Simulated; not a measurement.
**Run report: GeH$_{2}$ClO, single-point calculation**

GeH$_{2}$ClO, multiplicity 2, computed with HF/def2-SVP, UHF.

The geometry was optimised with r2SCAN/def2-SVP.

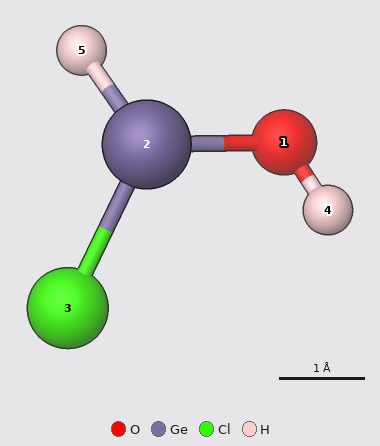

The structure (ball-and-stick view, seen on its broad side; atoms are numbered from 1 in the order of the input). Sticks mark near contacts.

Input file:
```yaml
crystal:
  periodic: [false, false, false]
  atoms:
    - {symbol: O, position_ang: [-0.085566, 1.300886, -0.583239]}
    - {symbol: Ge, position_ang: [0.023333, -0.179658, 0.400366]}
    - {symbol: Cl, position_ang: [-1.262029, -1.699843, -0.512508]}
    - {symbol: H, position_ang: [0.027888, 1.135458, -1.530571]}
    - {symbol: H, position_ang: [-0.610026, 0.241657, 1.757951]}
basis:
  gaussian:
    orbitals: def2-SVP
magnetization:
  spin_polarized: true
  initial_magnetization: 1
hamiltonian:
  xc: hf
```

Run on 1 thread of Arm Neoverse V2, 24 GiB of memory available, shared host.

Run as:
```bash
dft run molecule.yaml --threads 1 --pin off --max-ram 3480MiB --events-out events.jsonl --progress --plain --runs-dir runs
```

Output:
```
Functional definition: HF
  name "HF"
  exchange = exact_x
  correlation = 0
706 factors; integrals over basis functions are off by at most 1.4e-3 eV
mean field evaluation 1: about -71031.4009 eV, gradient 2.4e1 eV
mean field evaluation 2: about -71031.4242 eV, gradient 2.4e1 eV
mean field evaluation 4: about -71034.0985 eV, gradient 2.2e0 eV
mean field evaluation 8: about -71034.1698 eV, gradient 4.7e-3 eV
mean field -71034.16983288 eV, -2610.4575926687 hartree, gradient 6.1e-5 eV, S^2 0.757321; 0 other end points of the search recorded, 0 dependent functions left out
reference -71034.16983288 eV, -2610.4575926687 hartree; 30, 29 occupied and 44, 45 virtual orbitals, 706 factors
Total energy: -71034.16983288 eV, -2610.4575926687 hartree
```

Key numbers:

| quantity | value |
| --- | --- |
| outcome | converged |
| total energy | −2610.457593 hartree |
| basis functions | 74 |
| ⟨S²⟩ | 0.757 |
| SCF solution under orbital rotations | stable |
| wall time | 1.1 s |
| peak memory | 0.15 GiB |
